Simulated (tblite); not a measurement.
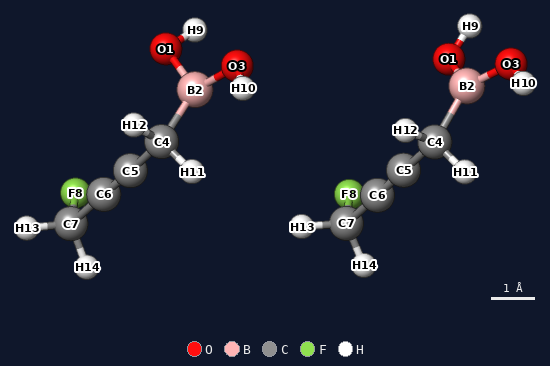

Two geometries of C4H6BFO2, drawn at one scale. One is the start of a relaxation, the other its converged end. A ball-and-stick model, seen from a free direction.

Theory: GFN2-xTB geometry optimisation, gas phase (tblite 0.8.0). 

> Which geometry has the lower energy?

The right one is the relaxed one. The energy falls by 99.8 kJ/mol in 32 geometry steps. The largest move after the best rigid fit is that of O1, 0.33 Å. Largest moves by element: O 0.33 Å, H 0.22 Å, B 0.17 Å, F 0.05 Å, C 0.05 Å. Among the contacts that change: O1–B2 1.464 → 1.339 Å, B2–O3 1.463 → 1.362 Å, C6–C7 1.478 → 1.449 Å, O1–H9 0.986 → 0.958 Å. Bond angles that change, for instance: O3–B2–C4 113.6° → 121.8°, B2–O1–H9 106.9° → 115.0°, F8–C7–H13 111.4° → 106.6°. The run took 0.48 s on 1 thread of Intel(R) Xeon(R) Processor @ 2.50GHz (shared host).
